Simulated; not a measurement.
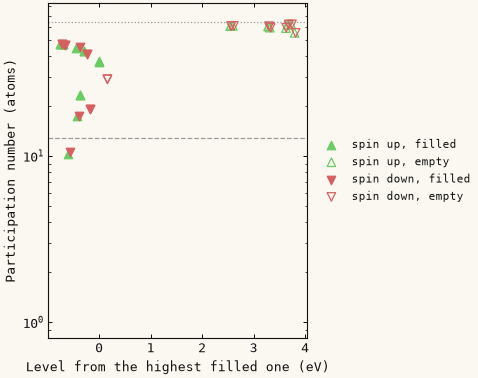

Levels near the gap of a 64-atom cell against the number of atoms over which each spreads (dotted: all atoms; dashed: a fifth of them). Host AlP with Mg on a site of Al and Mg on a site of Al.

Calculation on Mg2Al30P32 (defect cell), 64 atoms in the cell; a = 10.94 Å, b = 10.94 Å, c = 10.94 Å, α = 90.00°, β = 90.00°, γ = 90.00°.

Level of theory: DFT, r2SCAN, PAW, plane waves, one k point, (0.25, 0.25, 0.25), Fermi-Dirac smearing of 0.01 eV.

Which of these levels are localised (under the dashed line)?

Answer. 2 of the 48 levels shown spread over less than a fifth of the cell: −0.61 eV (spin up, filled, over about 10 atoms, mostly P) and −0.57 eV (spin down, filled, over about 11 atoms, mostly P).

How far apart are the highest filled and the lowest empty level?

Answer. The lowest empty level lies 0.16 eV above the highest filled one.

What is the spin state?

Answer. The cell's moment is 2.0 μB.

One k point in a finite cell, so levels carry errors of tenths of an eV.

Time and hardware: a run of the r2SCAN single point behind this (64 atoms in its input) needed 6.6 s on one NVIDIA GB200 GPU, with 8 threads of Arm Neoverse V2. The host was shared, and the program was a development build.
